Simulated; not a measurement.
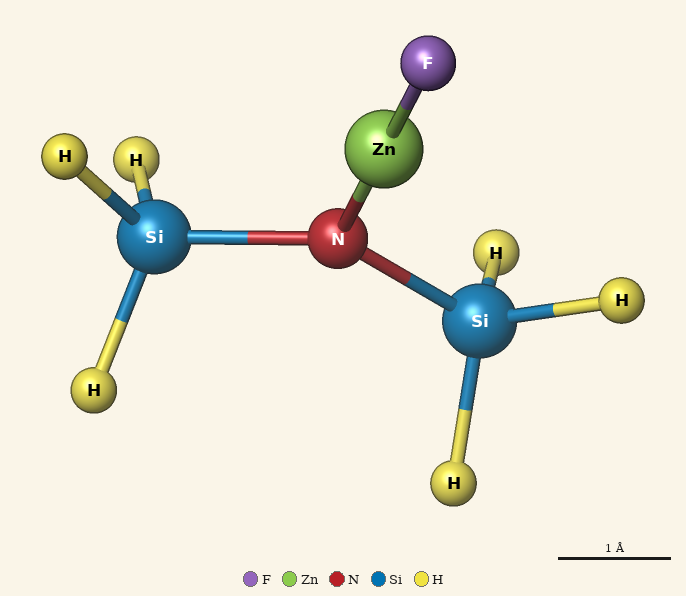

The structure as it stands in the input.

Input file:

```yaml
crystal:
  periodic: [false, false, false]
  atoms:
    - {symbol: F, position_ang: [-1.825986, 2.974762, 1.456426]}
    - {symbol: Zn, position_ang: [-0.984616, 1.605640, 0.787962]}
    - {symbol: N, position_ang: [-0.107521, 0.179550, 0.092115]}
    - {symbol: Si, position_ang: [-0.362988, -1.369262, 0.812534]}
    - {symbol: Si, position_ang: [0.939010, 0.441149, -1.256745]}
    - {symbol: H, position_ang: [-0.933515, -2.341705, -0.160141]}
    - {symbol: H, position_ang: [0.903864, -1.946376, 1.340965]}
    - {symbol: H, position_ang: [-1.320942, -1.208118, 1.942974]}
    - {symbol: H, position_ang: [0.907830, 1.891263, -1.599863]}
    - {symbol: H, position_ang: [0.506691, -0.339603, -2.448705]}
    - {symbol: H, position_ang: [2.343472, 0.055600, -0.946823]}
basis:
  gaussian: {orbitals: "6-31G*"}
hamiltonian: {xc: {name: PBE}}
md: {timestep: 2 fs, n_steps: 50, ensemble: nve, temperature: 700, initial_velocities: maxwell_boltzmann, seed: 433}
```

It was started with:

```sh
dft run in.yaml --threads 4 --pin off --events-out ev --progress --plain --max-ram 11315MiB
```

Output (its end):

```
mean field -68451.12993569 eV, -2515.5326272944 hartree, gradient 1.6e-5 eV, S^2 0.000000; 1 other end points of the search recorded, 0 dependent functions left out
the calculation of the forces begins
reference -68451.12998974 eV, -2515.5326292806 hartree; 40, 40 occupied and 76, 76 virtual orbitals, 1370 factors
md step    50: t =   100.00 fs  T =   377.3 K  F+E_penalty+E_count = -68451.12993569 eV  E_kin = 0.438960 eV  conserved = -68450.69097540 eV  (28 SCF iters)
Total energy: -68451.12998974 eV, -2515.5326292806 hartree
Atom 0 at    -1.954881     2.528644     1.797656 Å, force    -0.048868     0.309469    -0.184320 eV/Å
Atom 1 at    -1.007104     1.665160     0.655408 Å, force     0.042261    -0.277676     0.321526 eV/Å
Atom 2 at     0.002542     0.311156     0.030142 Å, force    -0.905010    -0.280217     0.353682 eV/Å
Atom 3 at    -0.425572    -1.126976     0.938619 Å, force     0.564806    -0.838244     0.371173 eV/Å
Atom 4 at     1.074364     0.295216    -1.296338 Å, force     0.960491     1.047302    -0.287878 eV/Å
Atom 5 at    -1.842849    -0.847944     1.406031 Å, force     0.287741    -0.262742     0.211301 eV/Å
Atom 6 at    -0.323229    -2.533696     0.316224 Å, force    -0.362994     0.713690    -0.357540 eV/Å
Atom 7 at     0.602741    -1.408450     2.038867 Å, force    -0.516655     0.427676     0.059255 eV/Å
Atom 8 at     1.997276     1.519261    -1.140677 Å, force    -0.230830    -0.465181    -0.271526 eV/Å
Atom 9 at     0.445151     0.367313    -2.648986 Å, force    -0.127361     0.031333    -0.165219 eV/Å
Atom 10 at     1.859354    -0.951058    -1.225498 Å, force     0.336420    -0.405410    -0.050454 eV/Å
Dipole moment:     0.036084     0.006521    -0.292979 e Å
```

The run converged.

Cost: the run behind this (11 atoms in its input) took 44 s (wall time) on 4 threads of Intel Xeon 6975P-C. The host was shared with other jobs. The program was a development build.
